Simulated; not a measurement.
# H6Si3: atomisation energy

How much energy holds H6Si3 together? The task is an atomisation energy, for H6Si3. SMILES: [SiH2]1[SiH2][SiH2]1.

Program: an electronic-structure code, driven from Python. Level of theory: PBE0/cc-pVDZ. These are calculated values, not measurements.

### Step 1. The structure

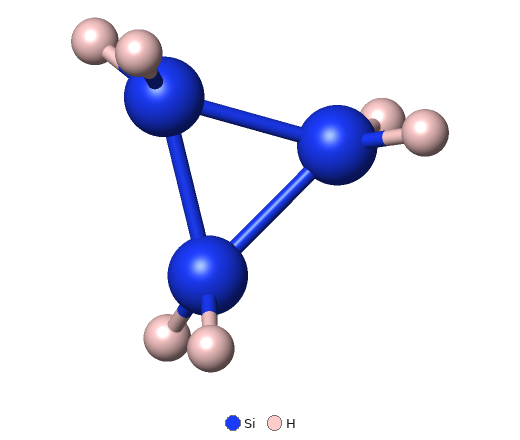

The starting structure, viewed from a chosen angle; silicon blue, hydrogen pink.

No structure file is read: the coordinates are typed or built in the script.

### Step 2. The code

File tae_h6si3.py:

```python
"""Atomisation energy of H6Si3 at the given geometry."""

from collections import Counter

import dft as az

config = {
    "basis": "cc-pVDZ",
    "xc": "pbe0",
}


def single_point(molecule, charge=0, unpaired=0):
    calc = molecule.calculation().basis(gaussian=config["basis"]).functional(config["xc"])
    if charge:
        calc = calc.charge(charge)
    if unpaired:
        calc = calc.spin("collinear", total=unpaired)
    return calc.run(threads=1, backend="cpu").report["free_energy_ev"]

geometry_ang = [
    ("Si", (-1.20467, -0.17389, -0.58728)),
    ("Si", (0.90766, 0.83413, -0.55388)),
    ("Si", (0.29879, -0.66423, 1.13835)),
    ("H", (-1.56688, -1.16977, -1.60027)),
    ("H", (-2.42692, 0.59868, -0.34305)),
    ("H", (1.9359, 0.5024, -1.5446)),
    ("H", (1.06906, 2.26683, -0.28583)),
    ("H", (0.92593, -1.98337, 1.26394)),
    ("H", (0.06114, -0.21078, 2.51262)),
]
h6si3 = az.Crystal.molecule()
for symbol, xyz in geometry_ang:
    h6si3 = h6si3.atom(symbol, xyz)

# unpaired electrons of the ground-state atoms
unpaired = {"Si": 2, "H": 1}
counts = Counter(site.symbol for site in h6si3.cartesian_sites)
atom_energy = {s: single_point(az.Crystal.molecule().atom(s, (0, 0, 0)), 0, unpaired[s]) for s in counts}
whole = single_point(h6si3, 0, 0)
for s, e in atom_energy.items():
    print(f"{s:2s} x{counts[s]}  {e:14.5f} eV")
print(f"H6Si3: {whole:.5f} eV")
split = sum(counts[s] * e for s, e in atom_energy.items()) - whole
print(f"atomisation energy (no zero-point term): {23.060548 * split:.1f} kcal/mol, {split / sum(counts.values()):.3f} eV an atom")
```

### Step 3. What the engine is handed

The package turns the script's settings into the engine's input (first run):

```yaml
crystal:
  periodic: [false, false, false]
  atoms:
    - { symbol: Si, position_ang: [0.0, 0.0, 0.0] }
basis:
  gaussian:
    orbitals: cc-pVDZ
hamiltonian:
  xc: pbe0
magnetization:
  spin_polarized: true
  initial_magnetization: 2.0
```

### Step 4. Running it

Run with:

```
$ python tae_h6si3.py
```

What it wrote:

```text
Si x3     -7870.82154 eV
H  x6       -13.61358 eV
H6Si3: -23719.03265 eV
atomisation energy (no zero-point term): 573.9 kcal/mol, 2.765 eV an atom
```

Wall time 3.4 s (1 thread of Arm Neoverse V2, shared host); peak memory 0.22 GiB.

### Step 5. Inputs of later runs

The engine's inputs for the other runs:

Run 2, against run 1:

```diff
@@ -4 +4 @@
-    - { symbol: Si, position_ang: [0.0, 0.0, 0.0] }
+    - { symbol: H, position_ang: [0.0, 0.0, 0.0] }
@@ -12 +12 @@
-  initial_magnetization: 2.0
+  initial_magnetization: 1.0
```

Run 3, against run 1:

```diff
@@ -4 +4,9 @@
-    - { symbol: Si, position_ang: [0.0, 0.0, 0.0] }
+    - { symbol: Si, position_ang: [-1.20467, -0.17389, -0.58728] }
+    - { symbol: Si, position_ang: [0.90766, 0.83413, -0.55388] }
+    - { symbol: Si, position_ang: [0.29879, -0.66423, 1.13835] }
+    - { symbol: H, position_ang: [-1.56688, -1.16977, -1.60027] }
+    - { symbol: H, position_ang: [-2.42692, 0.59868, -0.34305] }
+    - { symbol: H, position_ang: [1.9359, 0.5024, -1.5446] }
+    - { symbol: H, position_ang: [1.06906, 2.26683, -0.28583] }
+    - { symbol: H, position_ang: [0.92593, -1.98337, 1.26394] }
+    - { symbol: H, position_ang: [0.06114, -0.21078, 2.51262] }
@@ -10,3 +17,0 @@
-magnetization:
-  spin_polarized: true
-  initial_magnetization: 2.0
```

Lines on the test bed's own set-up are left out of the output.

### Step 6. What each run gave

The 3 runs, in the order started:

| run | system | unpaired or total moment | energy (eV) | <S²> | SCF cycles | CPU time (s) |
| --- | --- | --- | --- | --- | --- | --- |
| 1 | Si | 2 | -7870.8215 | 2.00 | 11 | 0.18 |
| 2 | H | 1 | -13.6136 | 0.75 | 6 | 0.04 |
| 3 | H6Si3 | not set | -23719.0326 | 0.00 | 14 | 2.8 |

Totals carry meaning only in balanced differences at one level of theory.

### Step 7. Summary of results

| quantity | value |
| --- | --- |
| atomisation energy, no zero point | 573.9 kcal/mol |
| runs compared | 3 |

**Reading.** Zero-point motion and spin-orbit terms of the atoms are left out, and both would lower it. 573.9 kcal/mol from the electronic energies, without the zero-point term. What to keep in mind:
- The geometry is a force-field or estimated start, not a minimum of this method, and the basis set is short of its limit. All parts are taken at fixed geometry, without zero-point energy.
- For Al to Cl the sets with a tight d function, cc-pV(X+d)Z, are usual.
